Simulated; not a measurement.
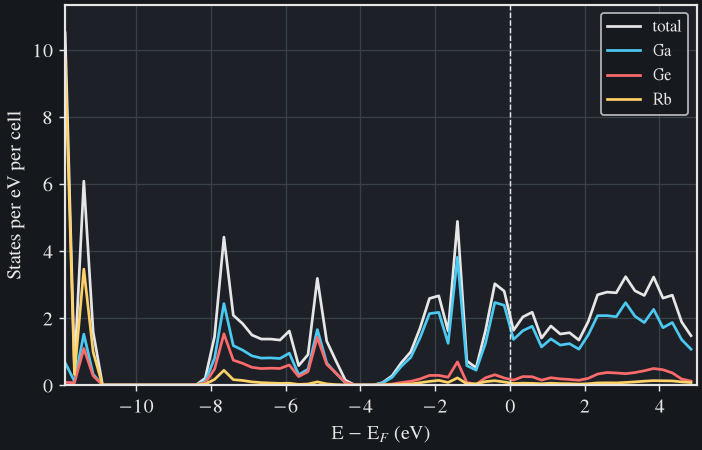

Density of states. Energies are counted from the Fermi level. The partial curves are projected on Löwdin-orthogonalised atomic shells.

System: RbGa3Ge, space group P1 (No. 1), 5 atoms in the cell, a cell with substituted atoms.

Method: DFT with r2SCAN, PAW plane waves, no spin polarisation, 4×4×4 k mesh, 500 eV cutoff, Fermi-Dirac smearing of 0.1 eV.

Question: Metal or insulator, and how many states lie at the Fermi level?

Answer: It is a metal. The density of states at the Fermi level is about 2.2 per eV and cell (mean within 0.25 eV), or 0.44 per atom.

Question: Which states dominate at the Fermi level?

Answer: By projected weight, the states within 0.3 eV of the Fermi level are Ga (90 %).

The structure was built from a prototype or by substitution, so it need not be a known phase. The atoms aren't at rest in this cell (largest force 10.1 eV/Å), so the relaxed material can differ. The cell is at 30 GPa in this functional.

Time and hardware: the run behind this (5 atoms in its input) took 57 s of wall time on 2 threads (processor not recorded). The program was a development build.
